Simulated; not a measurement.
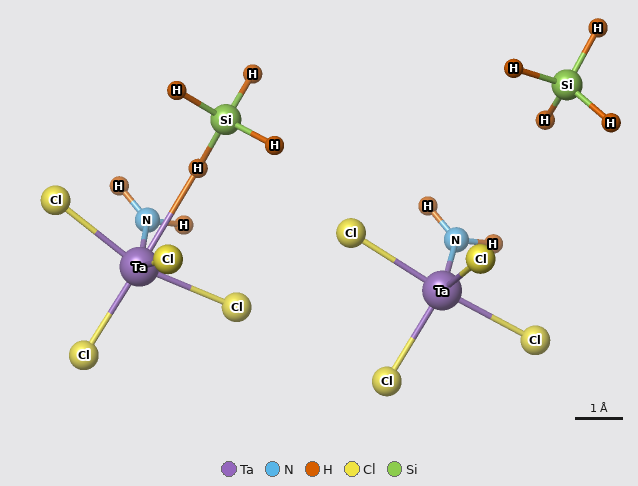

Two geometries of TaSiNH6Cl4, drawn at one scale. One is the start of a relaxation, the other its converged end. The picture is a ball-and-stick view, seen from a free direction.

These are results of an electronic-structure code, RHF/def2-SVP, not measurements. Set-up: no spin polarisation; force threshold 0.03 eV/Å; at most 50 steps.

Question: Which one is relaxed?

Answer: The right one is the relaxed one. The run was meant to prepare an end point of a later path (reaction) calculation, from a guessed geometry; whether the relaxed structure still is that end point isn't judged here. After 13 geometry steps the energy has fallen by 14.5 kcal/mol. Largest force component: 2.6 eV/Å at the start, 0.027 eV/Å at the end. The largest move after the best rigid fit is that of an H atom, 1.34 Å. Largest moves by element: H 1.34 Å, Si 0.92 Å, Cl 0.91 Å, Ta 0.66 Å, N 0.48 Å. Some distances before and after: H–Ta 2.490 → 4.325 Å, N–Ta 2.072 → 1.940 Å, Cl–Ta 2.287 → 2.321 Å, Cl–Ta 2.346 → 2.325 Å. Among the angles between lasting bonds that change: N–Ta–Cl 141.3° → 119.3°, Cl–Ta–Cl 107.9° → 121.7°, Cl–Ta–Cl 163.9° → 173.1°.

Limits of the set-up: Hartree-Fock leaves out electron correlation.

A run of the calculation behind this (13 atoms in its input) needed 48 s of wall time on 4 threads of Arm Neoverse V1, with a peak memory of 0.57 GiB. Launch command: `dft run input.yaml --threads 4 --pin off --max-ram 5120MiB --backend cpu --events-out ev --progress --plain --runs-dir out`. The host was shared, so the time is rough. The program was a development build.
